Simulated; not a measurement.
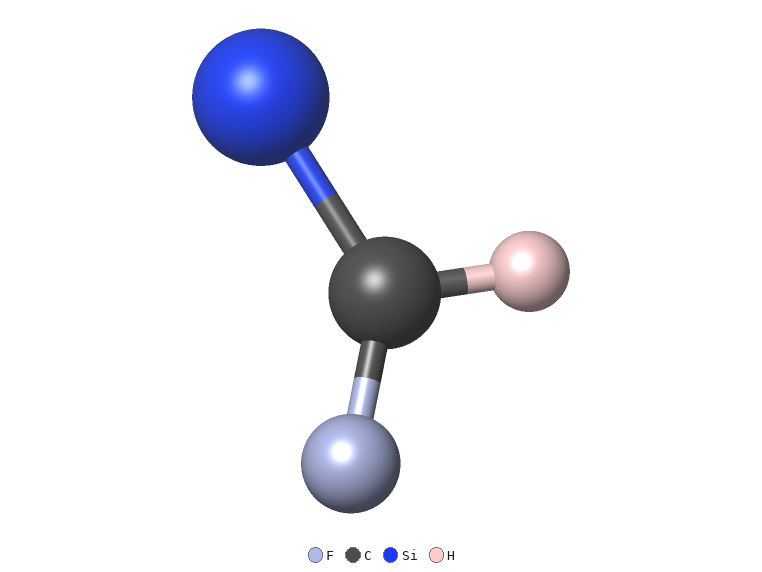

The computed structure is the end point of a PBE0-D4/def2-TZVP optimisation. No frequency run is at hand to confirm it as a minimum. Level of theory: RKS PBE0-D4/def2-TZVP.

> What is the dipole moment?

1.14 D.

Run time: the PBE0-D4/def2-TZVP run behind this (4 atoms in its input) took 18 s of wall time on 2 threads of Arm Neoverse V1. The host was shared, and the program was a development build.
